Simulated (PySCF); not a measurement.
# C5H12O: the cost of one run

Programs: PySCF 2.14.0, with density-fitted response routines of our own. Each step states its level of theory. These are calculated values for one molecule in the gas phase, unless marked as measured. Atoms are numbered from 0 throughout.

## 1. Starting geometry

18 atoms, charge 0, multiplicity 1; geometry from: MMFF94s.

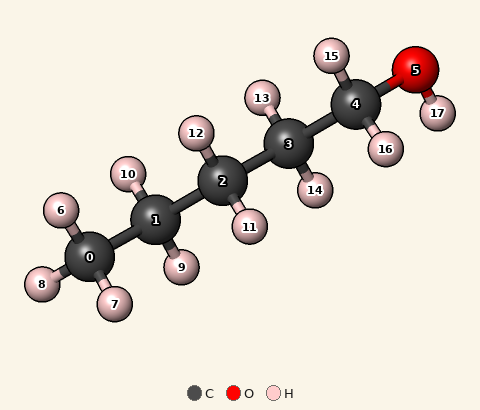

As it starts; carbon dark grey, oxygen red, hydrogen pink, atoms numbered; sticks join atoms by distance.

## 2. Optimising the geometry at PBE0-D3(BJ)/def2-SVP

The job: settings as JSON, then the geometry in Å.

```
{"job": {"xc": "PBE0", "basis": "def2-SVP", "d3": "d3bj", "grid": 1, "kind": "geom"}, "charge": 0, "multiplicity": 1}
C      2.729297     0.159196     0.412805
C      1.412595     0.621564    -0.190566
C      0.257557    -0.291927     0.218646
C     -1.062929     0.175687    -0.389371
C     -2.218971    -0.730083     0.014170
O     -3.423003    -0.271360    -0.585798
H      2.978791    -0.853649     0.080785
H      2.681664     0.160664     1.506452
H      3.541271     0.826478     0.107279
H      1.208856     1.648317     0.134997
H      1.504303     0.639576    -1.282806
H      0.172628    -0.309622     1.312051
H      0.468331    -1.318335    -0.105569
H     -0.989253     0.203515    -1.483684
H     -1.280097     1.204806    -0.077155
H     -2.045179    -1.757019    -0.321884
H     -2.355413    -0.742801     1.100317
H     -3.580448     0.634991    -0.270664
```

Launch:

```console
> OMP_NUM_THREADS=1 python probes_run.py task.json out
```

The driver reads the jobs from task.json and runs them one after another.

Q: Estimate the wall time and peak memory of this first job on 1 thread of Intel Xeon 6975P-C, shared host.

About 35 s, with a peak of 0.62 GiB.
